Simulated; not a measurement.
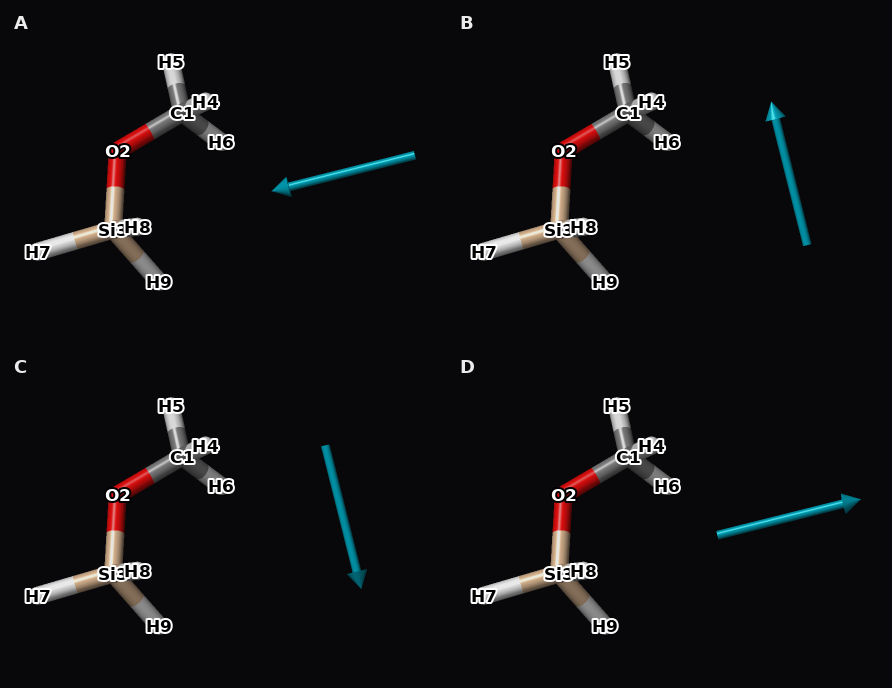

The same molecule four times, each with an arrow. The geometry was computed by an optimisation with PBE0-D4/def2-TZVP. No frequency run is at hand to confirm it as a minimum. Level of theory: RKS PBE0-D4/def2-TZVP.

Which arrow points along the dipole moment, from the negative to the positive end?

Answer. D. The dipole moment is 1.10 D; it points from the side of H7 to the side of H4, H6 (the outermost atoms at the two ends).

Time and hardware: the PBE0-D4/def2-TZVP relaxation behind this (9 atoms in its input) took 25 s of wall time on 2 threads of AMD EPYC 7R13. The host was shared, and the program was a development build.
